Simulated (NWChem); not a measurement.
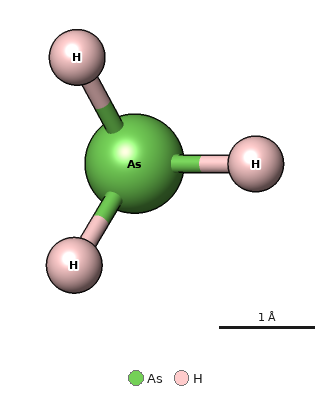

Figure 1. The input geometry (ball-and-stick view, seen at a tilt).

## Run report: AsH$_{3}$, property calculation (part 1 of 3)

- system: AsH$_{3}$, SMILES [AsH3]
- method: SOGGA11-X/6-31G*/def2-SVP, RKS (NWChem 7.3.0)

The geometry comes from this level: PBE0-D4/def2-TZVP.

What the program printed:
```
Northwest Computational Chemistry Package (NWChem) 7.3.0
             --------------------------------------------------------

           Job information
           ---------------

    nwchem branch   = 7.3.0
    use scalapack   = T
    input           = mymol.nw
    prefix          = mymol.
    data base       = ./mymol.db
    status          = startup
    nproc           =        1

           Memory information
           ------------------

    heap     =     28835834 doubles =      220.0 Mbytes
    stack    =    115343359 doubles =      880.0 Mbytes
    global   =    144179200 doubles =     1100.0 Mbytes (distinct from heap & stack)
    total    =    288358393 doubles =     2200.0 Mbytes
    verify   = yes
    hardfail = no

           Directory information
           ---------------------

  0 permanent = .
  0 scratch   = .

                                NWChem Input Module
                                -------------------

 Scaling coordinates for geometry "geometry" by  1.889725989
 (inverse scale =  0.529177249)

 C3  symmetry detected

                             Geometry "geometry" -> ""
                             -------------------------

 Output coordinates in angstroms (scale by  1.889725989 to convert to a.u.)

  No.       Tag          Charge          X              Y              Z
 ---- ---------------- ---------- -------------- -------------- --------------
    1 As                  33.0000     0.00000000    -0.00000000    -0.07062890
    2 H                    1.0000    -1.09934110    -0.62341388     0.77691790
    3 H                    1.0000     1.08956281    -0.64035038     0.77691790
    4 H                    1.0000     0.00977829     1.26376426     0.77691790

      Atomic Mass
      -----------

      As                74.921600
      H                  1.007825

 Effective nuclear repulsion energy (a.u.)      35.1531810915

            Nuclear Dipole moment (a.u.)
            ----------------------------
        X                 Y               Z
 ---------------- ---------------- ----------------
     0.0000000000     0.0000000000     0.0000000000

      Symmetry information
      --------------------

 Group name             C3
 Group number              5
 Group order               3
 No. of unique centers     2

      Symmetry unique atoms

     1    2

                                Z-matrix (user)
                                --------

 Units are Angstrom for bonds and degrees for angles

      Type          Name      I     J     K     L     M      Value
      ----------- --------  ----- ----- ----- ----- ----- ----------
    1 Stretch      r2          2     1                       1.52169
    2 Stretch      r3          3     1                       1.52169
    3 Bend         a3          3     1     2                91.98642
    4 Stretch      r4          4     1                       1.52169
    5 Bend         a4          4     1     3                91.98642
    6 Torsion      d4          4     1     3     2          92.05777

            XYZ format geometry
            -------------------
     4
 geometry
 As                    0.00000000    -0.00000000    -0.07062890
 H                    -1.09934110    -0.62341388     0.77691790
 H                     1.08956281    -0.64035038     0.77691790
 H                     0.00977829     1.26376426     0.77691790

 ==============================================================================
                                internuclear distances
 ------------------------------------------------------------------------------
       center one      |      center two      | atomic units |  angstroms
 ------------------------------------------------------------------------------
    2 H                |   1 As               |     2.87557  |     1.52169
    3 H                |   1 As               |     2.87557  |     1.52169
    4 H                |   1 As               |     2.87557  |     1.52169
 ------------------------------------------------------------------------------
                         number of included internuclear distances:          3
 ==============================================================================

 ==============================================================================
                                 internuclear angles
 ------------------------------------------------------------------------------
        center 1       |       center 2       |       center 3       |  degrees
 ------------------------------------------------------------------------------
    2 H                |   1 As               |   3 H                |    91.99
    2 H                |   1 As               |   4 H                |    91.99
    3 H                |   1 As               |   4 H                |    91.99
 ------------------------------------------------------------------------------
                            number of included internuclear angles:          3
 ==============================================================================

 Summary of "ao basis" -> "" (cartesian)
 ------------------------------------------------------------------------------
       Tag                 Description            Shells   Functions and Types
 ---------------- ------------------------------  ------  ---------------------
 As                         def2-SVP                12       35   5s4p3d
 *                           6-31G*                all atoms except As

                              NWChem Property Module
                              ----------------------

  itol2e modified to match energy
  convergence criterion.

                                 NWChem DFT Module
                                 -----------------

                      Basis "ao basis" -> "ao basis" (cartesian)
                      -----
  [basis functions not shown]

 Summary of "ao basis" -> "ao basis" (cartesian)
 ------------------------------------------------------------------------------
       Tag                 Description            Shells   Functions and Types
 ---------------- ------------------------------  ------  ---------------------
 As                         def2-SVP                12       35   5s4p3d
 H                           6-31G*                  2        2   2s

 Summary of "ao basis" -> "ao basis" (cartesian)
 ------------------------------------------------------------------------------
       Tag                 Description            Shells   Functions and Types
 ---------------- ------------------------------  ------  ---------------------
 As                         def2-SVP                12       35   5s4p3d
 H                           6-31G*                  2        2   2s

      Symmetry analysis of basis
      --------------------------

        a          17
        e+         12
        e-         12

  Caching 1-el integrals
  Rotation of axis
  itol2e modified to match energy
  convergence criterion.

            General Information
            -------------------
          SCF calculation type: DFT
          Wavefunction type:  closed shell.
          No. of atoms     :     4
          No. of electrons :    36
           Alpha electrons :    18
            Beta electrons :    18
          Charge           :     0
          Spin multiplicity:     1
          Use of symmetry is: on ; symmetry adaption is: on
          Maximum number of iterations: 150
          AO basis - number of functions:    41
                     number of shells:    18
          Convergence on energy requested:  1.00D-07
          Convergence on density requested:  1.00D-05
          Convergence on gradient requested:  5.00D-04

              XC Information
              --------------
                    SOGGA11-X Method XC Functional
                     Hartree-Fock (Exact) Exchange  0.402
                     SOGGA11-X gradient correction  1.000
                   SOGGA11-X Correlation Potential  1.000

             Grid Information
             ----------------
          Grid used for XC integration:  xfine
          Radial quadrature: Mura-Knowles
          Angular quadrature: Lebedev.
          Tag              B.-S. Rad. Rad. Pts. Rad. Cut. Ang. Pts.
          ---              ---------- --------- --------- ---------
          As                  1.15      160           7.0      1454
          H                   0.35      100           7.0      1202
          Grid pruning is: on
          Number of quadrature shells:   260
          Spatial weights used:  Erf1

          Convergence Information
          -----------------------
          Convergence aids based upon iterative change in
          total energy or number of iterations.
          Levelshifting, if invoked, occurs when the
          HOMO/LUMO gap drops below (HL_TOL):  1.00D-02
          DIIS, if invoked, will attempt to extrapolate
          using up to (NFOCK): 10 stored Fock matrices.

                    Damping( 0%)  Levelshifting(0.5)       DIIS
                  --------------- ------------------- ---------------
          dE  on:    start            ASAP                start
          dE off:    2 iters        150 iters           150 iters

      Screening Tolerance Information
      -------------------------------
          Density screening/tol_rho:  1.00D-11
          AO Gaussian exp screening on grid/accAOfunc:  16
          CD Gaussian exp screening on grid/accCDfunc:  20
          XC Gaussian exp screening on grid/accXCfunc:  20
          Schwarz screening/accCoul:  1.00D-08

 Setting tolerance for linear dependence to 1.00D-07

      Superposition of Atomic Density Guess
      -------------------------------------

 Sum of atomic energies:       -2235.35432439

      Non-variational initial energy
      ------------------------------

 Total energy =   -2235.554142
 1-e energy   =   -3185.373515
 2-e energy   =     914.666192
 HOMO         =      -0.303348
 LUMO         =       0.094115

      Symmetry analysis of molecular orbitals - initial
      -------------------------------------------------

  Numbering of irreducible representations:

     1 a           2 e+          3 e-

  Orbital symmetries:

     1 a           2 a           3 e+          4 e+          5 a
     6 a           7 e+          8 e+          9 a          10 e+
    11 e+         12 e+         13 e+         14 a          15 a
    16 e+         17 e+         18 a          19 e+         20 e+
    21 a          22 a          23 e+         24 e+         25 e+
    26 e+         27 a          28 a

   Time after variat. SCF:      0.1
   Time prior to 1st pass:      0.1

 Grid_pts file          = ./mymol.gridpts.0
 Record size in doubles =  12289        No. of grid_pts per rec  =   3070
 Max. records in memory =    137        Max. recs in file   = *********

           Memory utilization after 1st SCF pass:
           Heap Space remaining (MW):        0.00                  18
          Stack Space remaining (MW):      115.34           115342996

   convergence    iter        energy       DeltaE   RMS-Dens  Diis-err    time
 ---------------- ----- ----------------- --------- --------- ---------  ------
 d= 0,ls=0.0,diis     1  -2237.3879174576 -2.27D+03  9.05D-03  2.31D-01     0.4
 d= 0,ls=0.0,diis     2  -2237.3994321148 -1.15D-02  2.23D-03  8.13D-03     0.6
 d= 0,ls=0.0,diis     3  -2237.4000676862 -6.36D-04  5.51D-04  1.30D-03     0.9
 d= 0,ls=0.0,diis     4  -2237.4001375979 -6.99D-05  1.57D-04  8.24D-05     1.1
 d= 0,ls=0.0,diis     5  -2237.4001433037 -5.71D-06  3.34D-05  4.50D-07     1.3
 d= 0,ls=0.0,diis     6  -2237.4001434045 -1.01D-07  5.79D-06  3.28D-08     1.6
 d= 0,ls=0.0,diis     7  -2237.4001434116 -7.06D-09  1.02D-06  8.77D-10     1.8

         Total DFT energy =    -2237.400143411607
      One electron energy =    -3186.186530607505
           Coulomb energy =      997.811020884049
    Exchange-Corr. energy =      -84.177814779637
 Nuclear repulsion energy =       35.153181091486

 Numeric. integr. density =       35.999999998836

     Total iterative time =      1.7s

                  Occupations of the irreducible representations
                  ----------------------------------------------

                     irrep           alpha         beta
                     --------     --------     --------
                     a                 8.0          8.0
                     e+               10.0         10.0
                     e-                0.0          0.0

                       DFT Final Molecular Orbital Analysis
                       ------------------------------------

 Vector    1  Occ=2.000000D+00  E=-4.275851D+02  Symmetry=a
              MO Center=  6.1D-22,  4.9D-21, -7.1D-02, r^2= 8.1D-04
   Bfn.  Coefficient  Atom+Function         Bfn.  Coefficient  Atom+Function
  ----- ------------  ---------------      ----- ------------  ---------------
     1      0.995080  1 As s
```

Cost: the NWChem run behind this (4 atoms in its input) took 2.3 s of wall time on one thread of Intel Xeon 6975P-C (Granite Rapids). Command: `nwchem mymol.nw > mymol.out`. The host was shared, so the time is rough.
